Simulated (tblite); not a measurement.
## C2H7AlClS (charge −1): property calculation

C2H7AlClS, charge −1, computed with GFN1-xTB, U-SCC (tblite 0.8.0).

The geometry comes from this level: GFN2-xTB.

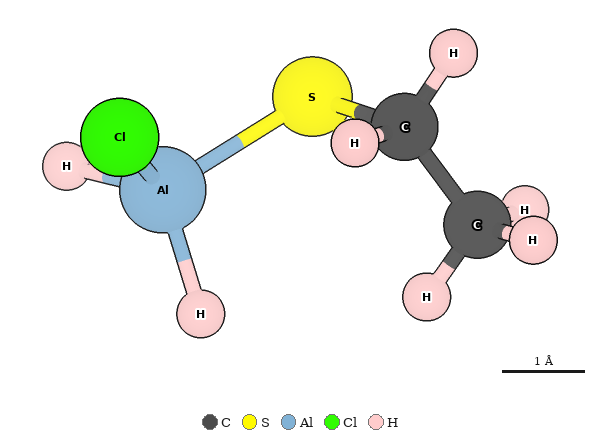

The structure (ball-and-stick view, seen at a tilt). Sticks mark near contacts.

The input (calc.py):
```python
import json
import numpy as np
from tblite.interface import Calculator

symbols = ["C", "C", "S", "Al", "Cl", "H", "H", "H", "H", "H", "H", "H"]
numbers = np.array([6, 6, 16, 13, 17, 1, 1, 1, 1, 1, 1, 1])
positions = np.array([
    [-0.420170, 0.360490, 1.704010],
    [0.757920, 0.312840, 0.747540],
    [0.872010, -1.312360, -0.092960],
    [-0.233230, -0.719690, -2.010090],
    [0.641380, 0.960290, -2.909890],
    [-0.456900, 1.322410, 2.218810],
    [-0.335490, -0.436000, 2.441160],
    [-1.344910, 0.218470, 1.148340],
    [1.699880, 0.454490, 1.281990],
    [0.658790, 1.094560, -0.010500],
    [-0.148800, -1.960670, -2.973520],
    [-1.690470, -0.294830, -1.544870],
]) / 0.529177210903  # angstrom to bohr

def run(charge, uhf):
    xtb = Calculator("GFN1-xTB", numbers, positions, charge=charge, uhf=uhf)
    xtb.set("accuracy", 3)
    xtb.add("spin-polarization", 1.0)
    return xtb.singlepoint()

states = [[-1, 0], [-1, 2], [-1, 4]]  # charge, unpaired electrons
runs = [run(q, n) for q, n in states]
e = np.array([x.get('energy') for x in runs])
for (q, n), x in zip(states, e):
    print(f"charge {q:+d}, {n} unpaired: E = {x:.8f} Eh, relative {(x - e[0]) * 27.211386:.4f} eV")
out = {k: np.asarray(runs[0].get(k)).tolist() for k in ("energy", "gradient", "charges", "dipole", "orbital-energies", "orbital-occupations")}
out.update(symbols=symbols, positions=(positions * 0.529177210903).tolist(), state_energies=e.tolist(), state_charges=[x.get("charges").tolist() for x in runs])
json.dump(out, open("results.json", "w"))
```

Run on 1 thread of AMD EPYC (Zen 5), 128 GiB of memory available, shared host.

Launch command:
```bash
python calc.py
```

Output:
```
------------------------------------------------------------
  cycle        total energy    energy error   density error
------------------------------------------------------------
      1     -17.55195629957  -1.7669411E+01   3.2868566E-01
      2     -17.61277075311  -6.0814454E-02   2.0069666E-01
      3     -17.61449145604  -1.7207029E-03   5.2678569E-02
      4     -17.61552058027  -1.0291242E-03   4.9662350E-03
      5     -17.61561362152  -9.3041246E-05   1.6570161E-03
      6     -17.61561816644  -4.5449279E-06   3.8652141E-04
      7     -17.61561837276  -2.0631925E-07   4.4434789E-05
------------------------------------------------------------

 total:                                   0.008 sec
------------------------------------------------------------
  cycle        total energy    energy error   density error
------------------------------------------------------------
      1     -17.29264948469  -1.7410104E+01   3.2387753E-01
      2     -17.40184598805  -1.0919650E-01   2.4034332E-01
      3     -17.41020686244  -8.3608744E-03   9.2111768E-02
      4     -17.41319804379  -2.9911814E-03   1.7698997E-02
      5     -17.41415254163  -9.5449784E-04   7.2934698E-03
      6     -17.41443825713  -2.8571550E-04   4.8096779E-03
      7     -17.41445271274  -1.4455603E-05   1.1489174E-03
      8     -17.41445575583  -3.0430896E-06   3.7929986E-04
      9     -17.41445586739  -1.1156641E-07   1.3984220E-04
     10     -17.41445588176  -1.4368265E-08   4.0768562E-05
------------------------------------------------------------

 total:                                   0.010 sec
------------------------------------------------------------
  cycle        total energy    energy error   density error
------------------------------------------------------------
      1     -17.00305043111  -1.7120505E+01   3.6312564E-01
      2     -17.00814789821  -5.0974671E-03   2.7662651E-01
      3     -16.91784006953   9.0307829E-02   1.5567305E-01
      4     -17.07212367488  -1.5428361E-01   1.4413255E-01
      5     -17.14168701209  -6.9563337E-02   9.0323065E-02
      6     -17.15579321892  -1.4106207E-02   7.0331764E-02
      7     -17.16004314270  -4.2499238E-03   5.3871849E-02
      8     -17.16836945449  -8.3263118E-03   1.3526386E-02
      9     -17.16869063535  -3.2118085E-04   9.8065853E-03
     10     -17.16858357816   1.0705718E-04   8.6584031E-03
     11     -17.16881655665  -2.3297849E-04   4.2202625E-03
     12     -17.16889014505  -7.3588399E-05   1.6109728E-03
     13     -17.16889793319  -7.7881396E-06   7.7936681E-04
     14     -17.16890102766  -3.0944734E-06   2.3565567E-04
     15     -17.16890121422  -1.8655276E-07   2.3646112E-05
------------------------------------------------------------

 total:                                   0.014 sec
charge -1, 0 unpaired: E = -17.61561837 Eh, relative 0.0000 eV
charge -1, 2 unpaired: E = -17.41445588 Eh, relative 5.4739 eV
charge -1, 4 unpaired: E = -17.16890121 Eh, relative 12.1558 eV
```

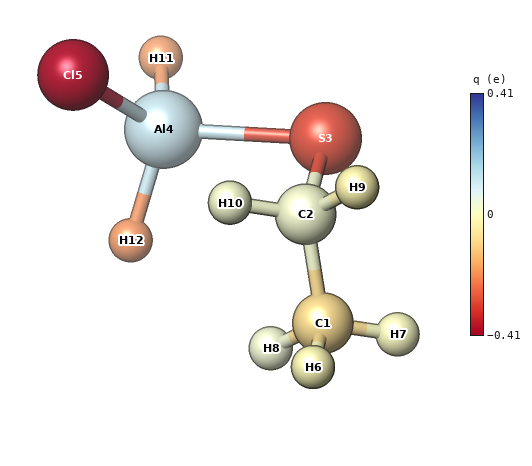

Mulliken charges, as the colour of each atom (ball-and-stick view, seen at a tilt; atoms are numbered from 1 in the order of the input). By element: C −0.08 to +0.02, S −0.30, Al +0.12, Cl −0.39 and H −0.20 to +0.03 e.

Results in brief:

| quantity | value |
| --- | --- |
| outcome | converged |
| total energy | −17.615618 hartree |
| basis functions | 49 |
| largest force | 1.917 eV/Å |
| HOMO | −5.67 eV |
| LUMO | −0.02 eV |
| peak memory | 0.11 GiB |

Remarks:

Settings chosen away from the usual ones: accuracy.

The tblite run behind this (12 atoms in its input) took 0.14 s (wall time) on one thread of AMD EPYC 9R45 (Zen 5). The machine was shared with other jobs, which can slow a run.
